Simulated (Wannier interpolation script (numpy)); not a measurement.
# Spin Hall conductance of a honeycomb Ge sheet capped with Br on both sides

Honeycomb Ge sheet capped with Br on both sides, a = 4.244 Å in the plane, relaxed without spin–orbit coupling. PBE with spin–orbit coupling in the unnamed code, Wannier interpolation from 4 × 4 × 1 to 144 × 144 × 1 k-points, with Fermi occupations at 300 K. The spin points along the normal z, the current along x and the field along y; exchanging x and y turns the sign.

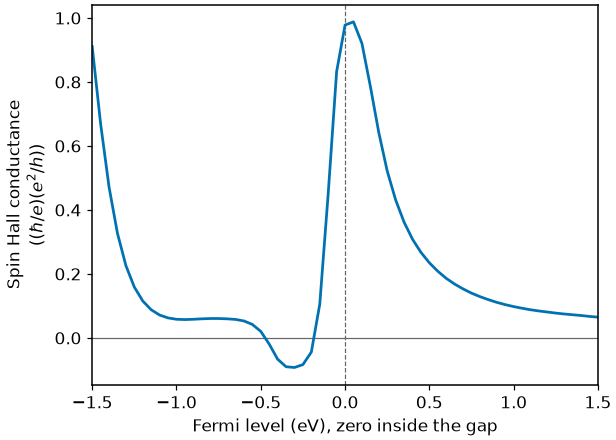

With the Fermi level in the gap the spin Hall conductance is 0.98 (ħ/e)(e²/h). The Z₂ index of the filled bands is 1, so at this level of theory the sheet is a quantum spin Hall insulator. If the spin along the normal were conserved, the plateau would lie at exactly 1 in size; spin–orbit mixing and small errors of the model move it. Functionals of this kind can err on the order of bands near so small a gap, so a hybrid functional may find an ordinary insulator. Shifting the Fermi level leaves the bands as they are, which real doping does only roughly. Only the intrinsic part is computed, which comes from the bands of the perfect crystal; scattering at impurities adds to it in experiment. Whether such a sheet can be made isn't tested here.

Cost of the run (Wannier interpolation script, sums over meshes up to 144×144×1, PBE, spin-orbit, GeBr, 4 atoms, k-mesh 4×4×1, cutoff 420 eV): 5.8 s of wall time on 4 threads of Arm Neoverse V2, shared host. The earlier runs whose files it reads are not counted.
